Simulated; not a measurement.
## K₂TaO₃: single-point calculation

The run: single-point calculation of K₂TaO₃ (P4/mmm, 6 atoms in the cell). Method and program: DFT PBE, scalar-relativistic, plane waves, PAW, no spin polarisation.

The structure was made by a generator, so it may or may not be a known phase. Figures and captions count atoms from 1; the log counts them from 0 in places.

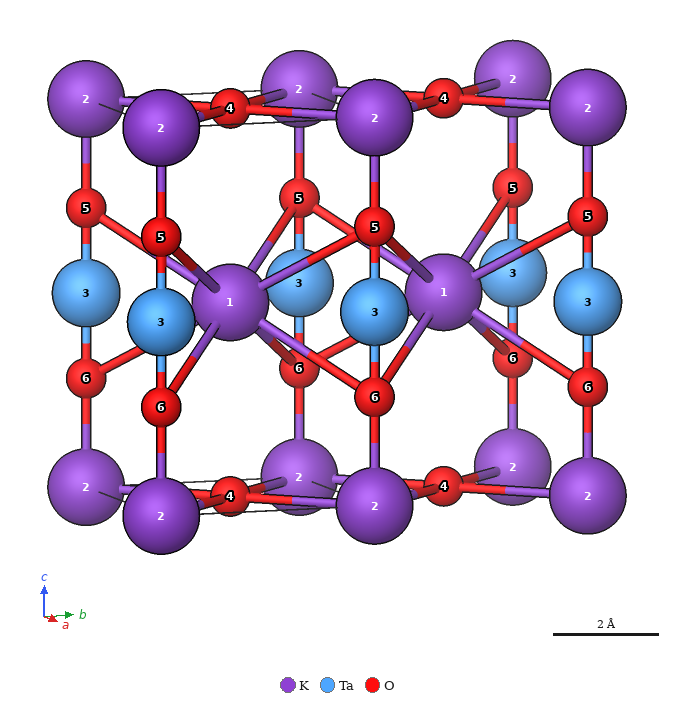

**Figure 1.** The input geometry (ball-and-stick view of the cell of the calculation, repeated 1 × 2 × 1, seen slightly off an axis; atoms are numbered from 1 in the order of the input).

Input file:
```yaml
crystal:
  lattice:
    - [4.33551404, 0.0, 0.0]
    - [0.0, 4.33551404, 0.0]
    - [0.0, 0.0, 7.51060531]
  atoms:
    - { symbol: K, position: [0.5, 0.5, 0.5] }
    - { symbol: K, position: [0.0, 0.0, 0.0] }
    - { symbol: Ta, position: [0.0, 0.0, 0.5] }
    - { symbol: O, position: [0.5, 0.5, 0.0] }
    - { symbol: O, position: [0.0, 0.0, 0.71952303] }
    - { symbol: O, position: [0.0, 0.0, 0.28047697] }
basis:
  ecutwfc: 420
kpoints:
  mp_grid: { grid: [4, 4, 2] }
hamiltonian:
  xc: pbe
scf:
  occupations: { method: gaussian, width: 0.1 }
  lower_state_search: "off"
output:
  forces: true
  stress: true
  eigenvalues: true
```

Launched with:
```bash
dft run input.yaml --threads 1 --pin off --max-ram 2560MiB --backend cpu --events-out ev --progress --plain --runs-dir out
```

What the program printed:
```
Engine: dft, x86_64-unknown-linux-gnu
Pseudopotentials: kind: paw
Pseudopotential: K, paw, valence charge 9, recommended cutoff 420 eV (normal), K.paw
Pseudopotential: Ta, paw, valence charge 13, recommended cutoff 420 eV (normal), Ta.paw
Pseudopotential: O, paw, valence charge 6, recommended cutoff 420 eV (normal), O.paw
Functional definition: PBE
  parameter kappa = 0.804
  parameter beta = 0.06672455060314922
  exchange = pbe_x(kappa = kappa, mu = beta*pi^2/3)
  correlation = pbe_c(beta = beta)
Crystal: 6 atoms, lattice volume = 141.174 Å³
Basis set: ecut = 420 eV, 2753 PW (Γ), exchange–correlation on 60×60×108 points (8 copies of the dense FFT grid, shifted against one another)
Bands: 31, of which v1, the nominal top of the filled ones, is band 25 counted from 1 (24 counted from 0)
Symmetry: 16 space group operations
Space group: P4/mmm (ITA 123), of the structure as read, at distance tolerance 5.2e-5 Å
k-points: 12 of 32
Non-local potential: K, projectors of the file, l = 0: 3, l = 1: 2, l = 2: 2
Non-local potential: Ta, projectors of the file, l = 0: 3, l = 1: 2, l = 2: 2, l = 3: 1
Non-local potential: O, projectors of the file, l = 0: 2, l = 1: 2, l = 2: 1
PAW form: soft (Blöchl's): semilocal exchange-correlation on the pseudo side does not see the compensation charge
PAW one-centre angular grid: K, 110 points (default); XC on 64 Gauss nodes
PAW one-centre angular grid: Ta, 590 points (default); XC on 64 Gauss nodes
PAW one-centre angular grid: O, 110 points (default); XC on 64 Gauss nodes
Initial density: superposition of atomic densities (neutral atoms: chi_scale 0, normalization atom), corrected by the library's trained network
Initial wavefunctions: pseudopotential atomic-orbital guess
Functional: x = pbe(κ = 0.804, μ = 0.2195149727645171), c = pbe(β = 0.06672455060314922)
SCF iter   1: F=—  HF=-14700.837734 eV  |F-HF|=—  |Δ(HF+E_count)|=         —  Δρ=3.89e-2  dr2=1.56e0  ethr=1.77e-3  ⟨swp⟩=6.7  Hψ=1724  notcnv=0
preconditioner: auto → LDOS  [metal: Δε(μ)=0.034 eV  Ē_g=11.080 eV  σ=0.100 eV  W_gap=0.18  n_scr=36 (ndim 8)  ℏωp=19.0 eV  f_vac=0.190  D(μ)=15.49/eV (n_scr^D=214)  β→1.0]
SCF iter   2: F=—  HF=-14702.110168 eV  |F-HF|=—  |Δ(HF+E_count)|=    1.27e0  Δρ=1.01e-1  dr2=1.64e1  ethr=1.77e-3  ⟨swp⟩=2.9  Hψ=863  notcnv=0  defer=9  recentre
SCF iter   3: F=—  HF=-14700.692805 eV  |F-HF|=—  |Δ(HF+E_count)|=    1.42e0  Δρ=3.65e-2  dr2=2.54e0  ethr=1.77e-3  ⟨swp⟩=2.7  Hψ=773  notcnv=0  defer=10
SCF iter   4: F=—  HF=-14700.661314 eV  |F-HF|=—  |Δ(HF+E_count)|=   3.15e-2  Δρ=2.24e-2  dr2=1.11e0  ethr=1.77e-3  ⟨swp⟩=1.0  Hψ=468  notcnv=0  defer=10
SCF iter   5: F=—  HF=-14700.659994 eV  |F-HF|=—  |Δ(HF+E_count)|=   1.32e-3  Δρ=1.93e-2  dr2=6.64e-1  ethr=1.77e-3  ⟨swp⟩=1.0  Hψ=360  notcnv=0  defer=10
SCF iter   6: F=—  HF=-14700.673682 eV  |F-HF|=—  |Δ(HF+E_count)|=   1.37e-2  Δρ=2.95e-2  dr2=1.75e0  ethr=1.35e-3  ⟨swp⟩=1.0  Hψ=360  notcnv=0  defer=10  recentre
SCF iter   7: F=—  HF=-14700.662532 eV  |F-HF|=—  |Δ(HF+E_count)|=   1.11e-2  Δρ=2.21e-2  dr2=9.73e-1  ethr=1.35e-3  ⟨swp⟩=1.0  Hψ=468  notcnv=0  defer=10
SCF iter   8: F=—  HF=-14700.666969 eV  |F-HF|=—  |Δ(HF+E_count)|=   4.44e-3  Δρ=2.44e-2  dr2=1.20e0  ethr=1.35e-3  ⟨swp⟩=1.0  Hψ=360  notcnv=0  defer=10
SCF iter   9: F=—  HF=-14700.644134 eV  |F-HF|=—  |Δ(HF+E_count)|=   2.28e-2  Δρ=4.84e-3  dr2=4.85e-2  ethr=1.35e-3  ⟨swp⟩=1.0  Hψ=360  notcnv=0  defer=10
SCF iter  10: F=—  HF=-14700.643850 eV  |F-HF|=—  |Δ(HF+E_count)|=   2.84e-4  Δρ=2.75e-3  dr2=1.43e-2  ethr=9.90e-5  ⟨swp⟩=1.0  Hψ=360  notcnv=0  defer=12
SCF iter  11: F=—  HF=-14700.643653 eV  |F-HF|=—  |Δ(HF+E_count)|=   1.96e-4  Δρ=4.71e-4  dr2=4.10e-4  ethr=2.93e-5  ⟨swp⟩=1.0  Hψ=360  notcnv=0  defer=12
SCF iter  12: F=—  HF=-14700.643651 eV  |F-HF|=—  |Δ(HF+E_count)|=   2.64e-6  Δρ=2.80e-4  dr2=1.30e-4  ethr=8.36e-7  ⟨swp⟩=1.0  Hψ=360  notcnv=0  defer=12
SCF iter  13: F=—  HF=-14700.643646 eV  |F-HF|=—  |Δ(HF+E_count)|=   4.80e-6  Δρ=1.15e-4  dr2=1.46e-5  ethr=2.65e-7  ⟨swp⟩=1.0  Hψ=360  notcnv=0  defer=12
SCF iter  14: F=—  HF=-14700.643172 eV  |F-HF|=—  |Δ(HF+E_count)|=   4.74e-4  Δρ=4.79e-5  dr2=4.50e-6  ethr=2.98e-8  ⟨swp⟩=2.0  Hψ=647  notcnv=0  defer=12
SCF iter  15: F=—  HF=-14700.643171 eV  |F-HF|=—  |Δ(HF+E_count)|=   1.07e-7  Δρ=1.32e-5  dr2=6.06e-7  ethr=9.19e-9  ⟨swp⟩=1.0  Hψ=360  notcnv=0  defer=12
SCF iter  16: F=—  HF=-14700.643171 eV  |F-HF|=—  |Δ(HF+E_count)|=   1.11e-8  Δρ=2.09e-5  dr2=9.90e-7  ethr=1.24e-9  ⟨swp⟩=2.1  Hψ=429  notcnv=0  defer=12
SCF iter  17: F=-14700.643171 eV  HF=-14700.643171 eV  |F-HF|=1.70e-8  |Δ(HF+E_count)|=   1.36e-8  Δρ=3.25e-6  dr2=2.21e-8  ethr=2.04e-10  ⟨swp⟩=7.4  Hψ=1454  notcnv=0
SCF 1 converged in 17 iterations: F = -14700.643171 eV  dr2 = 2.21e-8
  greatest PAW one-centre occupation: 0.999 electrons in one spin orbital (limit 2), on the Ta atom at site 2 (counted from 0), in its partial waves of l = 0
```

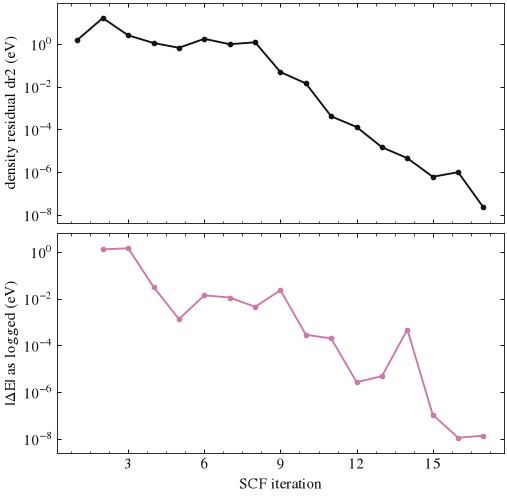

**Figure 2.** Convergence of the self-consistent field: density residual dr2 and size of the energy change against the SCF iteration. The residual falls unevenly and jumps up by a factor of two or more 2 times on the way down.

```
SCF converged after 17 iterations
Free energy (F): -14700.643171 eV
Harris-Foulkes:  -14700.643171 eV  (|F-HF|=1.70e-8)
Internal energy: -14700.525631 eV  (E = F + TS)
E sigma→0 (E₀):  -14700.584401 eV
Entropy (-TS):   -0.117540 eV (-19.590 meV/atom)
Fermi energy:    3.592499 eV
--- Per-component energies (eV) ---
  E_band       = -582.957424
  E_kinetic    = 1407.497422
  E_local      = -4107.751556  (includes V_loc(G=0)·N_el)
  E_nonlocal   = 192.831491
  E_hartree    = 1508.919130
  E_xc         = -708.523356
  E_vxc        = -813.592196  (∫ρ·V_xc dr)
  E_paw        = -10436.615088  (= ΣΔE_a)
  E_vpaw       = -279.787223  (= ΣTr[D̂ρ^β])
  E_aug_tail   = 0.007267  (compensation charges beyond the density's cutoff)
  E_ewald      = -2556.890941
  E_smearing   = -0.117540  (= −TS)
  E_closure    = 0.000000  (closes the sum)
  Σ components = -14700.643171   (vs F -14700.643171, Δ=0.00e0)
--- Forces (eV/Å), atoms counted from 1 ---
  atom   1  K      0.00000000    -0.00000000     0.00000000
  atom   2  K     -0.00000000     0.00000000     0.00000000
  atom   3  Ta     0.00000000     0.00000000     0.00000000
  atom   4  O      0.00000000     0.00000000     0.00000000
  atom   5  O      0.00000000     0.00000000     9.21660986
  atom   6  O      0.00000000     0.00000000    -9.21660986
  max |Σ_I F_I| component: 4.40e-29 eV/Å
--- Stress (GPa, compression-positive) ---
        4.104774       0.000000       0.000000
        0.000000       4.104774       0.000000
        0.000000       0.000000      59.714895
  P = ⅓ Tr σ = 22.6415 GPa (226.415 kbar)
--- Band table (eV; the first three rows and the last of 12) ---
  k-point 0: bands = ["-64.3959", "-32.2386", "-31.0798", "-31.0798", "-26.8679", "-23.7776", "-15.5731", "-13.1006", "-11.0542", "-10.4792", "-10.4792", "-10.2317", "-7.2125", "-7.2125", "-6.9617", "-2.0682", "-1.4602", "-1.4602", "0.6337", "0.6337", "1.2825", "2.6169", "3.4191", "3.6289", "3.6629", "3.6629", "3.7415", "8.3293", "8.5984", "8.5984", "8.6857"]
  k-point 1: bands = ["-64.3959", "-32.2387", "-31.0798", "-31.0798", "-26.8679", "-23.7722", "-15.7949", "-12.5356", "-11.0565", "-10.4792", "-10.4792", "-10.2256", "-7.9079", "-7.2156", "-7.2156", "-1.3800", "-1.3800", "-0.5268", "0.5049", "0.5049", "1.3864", "2.2757", "2.6181", "3.4764", "3.6580", "3.6580", "3.7417", "7.7208", "8.8080", "8.8080", "9.6681"]
  k-point 2: bands = ["-64.3959", "-32.2383", "-31.0865", "-31.0793", "-26.8590", "-23.7753", "-15.5707", "-13.0943", "-11.0663", "-10.5617", "-10.5004", "-10.2334", "-7.2182", "-7.2050", "-6.9594", "-2.0523", "-1.5463", "-1.4443", "0.3972", "0.6277", "2.1108", "3.2114", "3.4511", "3.4654", "3.5948", "3.6197", "4.1186", "8.4524", "8.5969", "8.6282", "8.6589"]
  k-point 11: bands = ["-64.3957", "-32.2376", "-31.0873", "-31.0873", "-26.8584", "-23.7633", "-15.7809", "-12.5136", "-11.0423", "-10.5681", "-10.5681", "-10.2154", "-7.8946", "-7.2966", "-7.2966", "-1.5744", "-1.5744", "-0.4328", "0.2677", "0.2677", "2.2944", "3.4020", "3.4840", "3.4840", "3.6662", "3.7333", "5.0173", "7.6621", "7.6621", "8.3826", "8.3826"]
```

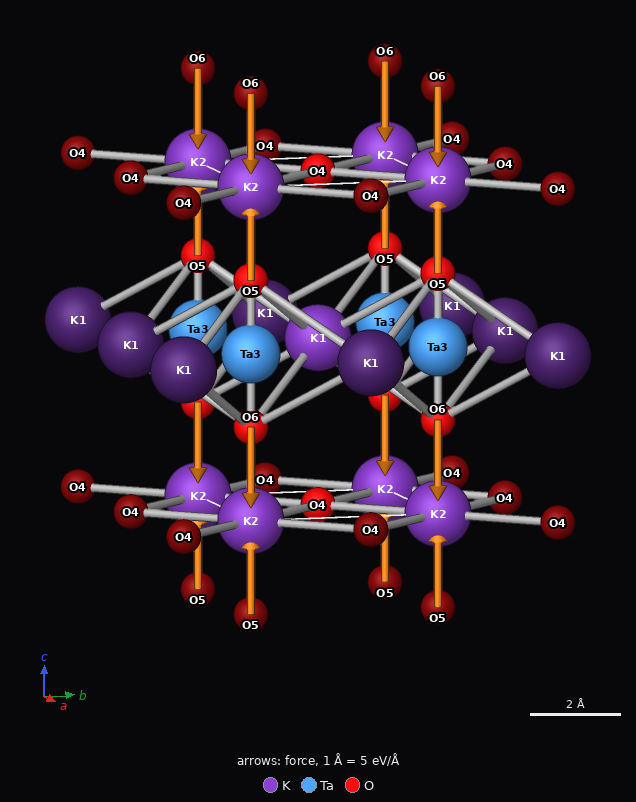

**Figure 3.** Forces on the atoms as orange arrows (ball-and-stick view of the cell of the calculation, seen slightly off an axis; neighbours outside the cell are drawn fainter; atoms are numbered from 1 in the order of the input). The largest act on O5, O6 (9.22 eV/Å). The geometry is not a stationary point of this energy.

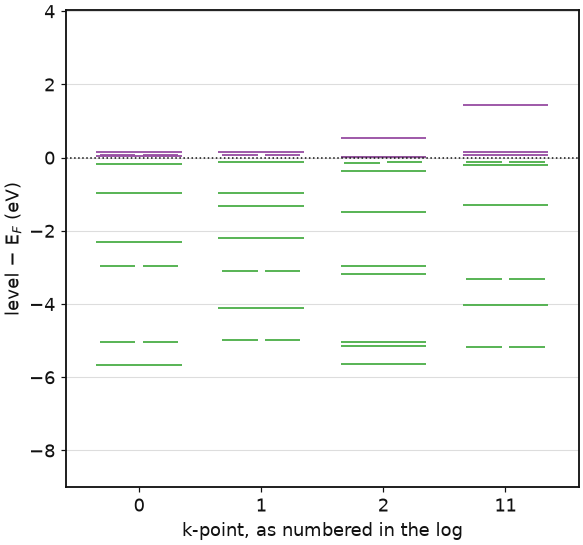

**Figure 4.** Kohn–Sham levels near the Fermi level (dotted) at the few k-points that the log prints; levels within 0.02 eV of each other stand side by side. The system is metallic on the full mesh.

Key numbers:

| quantity | value |
| --- | --- |
| outcome | converged |
| space group (tolerance 0.01 Å) | P4/mmm (123) |
| electrons treated | 49 |
| free energy | −14700.6432 eV |
| Fermi energy | 3.592 eV |
| gap on the k-point mesh | none (metallic) |
| pressure | 22.64 GPa |
| largest force (length of the vector) | 9.217 eV/Å |
| hardware | 1 thread of Intel Xeon (Sapphire Rapids), 128 GiB of memory available, shared host |
| wall time | 5.9 s |
| peak memory | 0.44 GiB |

Notes:

Spin–orbit coupling is left out, which matters for Ta. The cell holds an odd number of electrons but the run has no spin polarisation, so it comes out as a metal.
